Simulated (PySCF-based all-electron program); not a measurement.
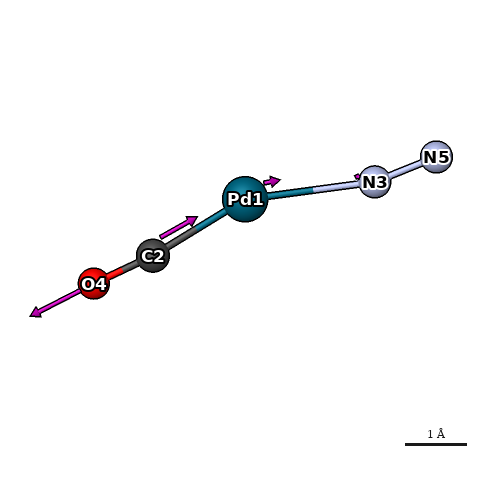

Arrows show the forces on the atoms, 0.1 Å of arrow for 1 eV/Å; forces under a tenth of the largest aren't drawn. Charge 0, singlet. Level of theory: PBE, all-electron, scalar-relativistic (Koelling-Harmon), large uncontracted Gaussian sets (PySCF-based all-electron program).

### On which atom is the force largest, and how large is it?

On O4: 9.66 eV/Å.

### Which bond do the forces act along most?

C2–O4, now 1.082 Å: the forces push its atoms apart, so a first step downhill lengthens it.

List the force components in the frame of the picture (x right, y up, z towards the viewer), in eV/Å.

```
atom     Fx     Fy     Fz
 Pd1   2.97   0.59   0.10
  C2   6.27   3.54   0.94
  N3  −1.13   0.35   0.01
  O4  −8.54  −4.38  −1.06
  N5   0.43  −0.09   0.01
```
